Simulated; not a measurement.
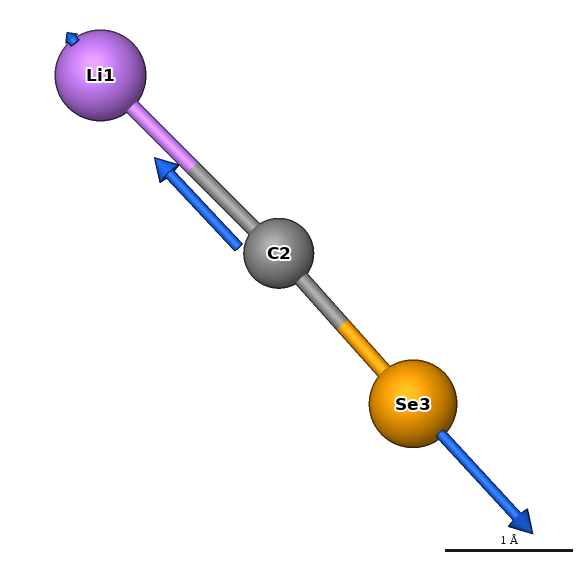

Arrows show the forces on the atoms, 0.5 Å of arrow for 1 eV/Å; forces under a tenth of the largest aren't drawn. The species has charge +1 and is a spin singlet. Level of theory: PBE-D4/def2-TZVPP.

On which atom is the force largest, and how large is it?

On Se3: 2.21 eV/Å.

Along which bond is the force strongest?

C2–Se3, now 1.614 Å: the forces push its atoms apart, so a first step downhill lengthens it.

List the force components in the frame of the picture (x right, y up, z towards the viewer), in eV/Å.

```
atom     Fx     Fy     Fz
 Li1  −0.14   0.18  −0.03
  C2  −1.35   1.44  −0.28
 Se3   1.48  −1.61   0.31
```

Time and hardware: the PBE-D4/def2-TZVPP run behind this (3 atoms in its input) took 0.5 s of wall time on 2 threads of Intel Xeon 6975P-C. The host was shared, so the time is rough. The program was a development build.
